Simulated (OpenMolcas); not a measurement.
# How basis sets differ on SiSbH5 (SbH2(SiH3))

SiSbH5: 7 atoms, total charge 0, spin state singlet. SMILES: `[H][Sb]([H])[SiH3]`. Geometry: a GFN2-xTB relaxation, a rough one for these elements and not checked as a minimum.

Quantity: the HOMO–LUMO gap, in eV. The values are calculated.

```json
{"level": "HF/STO-3G", "kind": "Hartree–Fock", "program": "OpenMolcas", "value (eV)": "14.78", "CPU time": "2.3 s"}
{"level": "HF/3-21G", "kind": "Hartree–Fock", "program": "OpenMolcas", "value (eV)": "11.95", "CPU time": "2.6 s"}
{"level": "HF/def2-SVP (core potential)", "kind": "Hartree–Fock", "program": "OpenMolcas", "value (eV)": "12.28", "CPU time": "4.1 s"}
{"level": "HF/ANO-RCC-VDZP (DKH2, RICD fitting)", "kind": "Hartree–Fock", "program": "OpenMolcas", "value (eV)": "11.57", "CPU time": "9.9 s"}
```

All-electron rows without a relativistic Hamiltonian named are non-relativistic, while core potentials hold scalar relativity, so basis and relativity change together. The values span 11.57 to 14.78 eV. A Hartree–Fock LUMO above zero doesn't converge with the basis: it sinks as sets grow more diffuse. Orbital gaps aren't excitation energies. CPU times are rough (shared hosts): they show what a rung costs within a factor of a few.

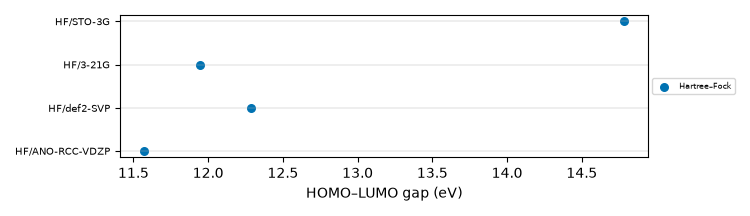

The values of the table, level by level.

Hardware used for the timed runs behind this: one thread of Arm Neoverse V2. The machines were shared with other jobs.
